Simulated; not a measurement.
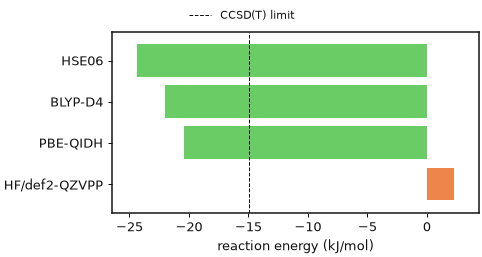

Electronic reaction energy of CH₆BClSi (B[SiH](C)Cl) + BSiH₄Cl ([SiH3]BCl) → CH₉BSi₂ (B[SiH](C)[SiH3]) + BHCl₂ (ClBCl) (SMILES in brackets) at several levels (functionals in def2-TZVPP unless a basis is named), isolated molecules at PBE0-D4 triple-zeta geometries, minima by their frequencies, no zero-point or thermal terms. The line is frozen-core CCSD(T) at the basis limit (MP2 extrapolated from triple and quadruple zeta, plus CCSD(T) less MP2 in a smaller set). PBE-QIDH holds a correlation term that converges slowly with the basis, so part of the distance to the limit is basis error. No dispersion term is added to HSE06 and PBE-QIDH. The limit lies 4.7 kJ/mol from CCSD(T)/def2-TZVPP, so the line itself is uncertain by a part of that.

### What range do the values span, the line included?

From −24.3 kJ/mol (HSE06) to 2.3 kJ/mol (HF/def2-QZVPP).

### What do zero-point energy and temperature add?

Zero-point change 0.7 kJ/mol; at 298.15 K and 1 bar the CCSD(T) limit plus thermal terms gives an enthalpy of reaction of −14.5 and a free energy of −10.6 kJ/mol (harmonic PBE0-D4 modes, ideal gas).
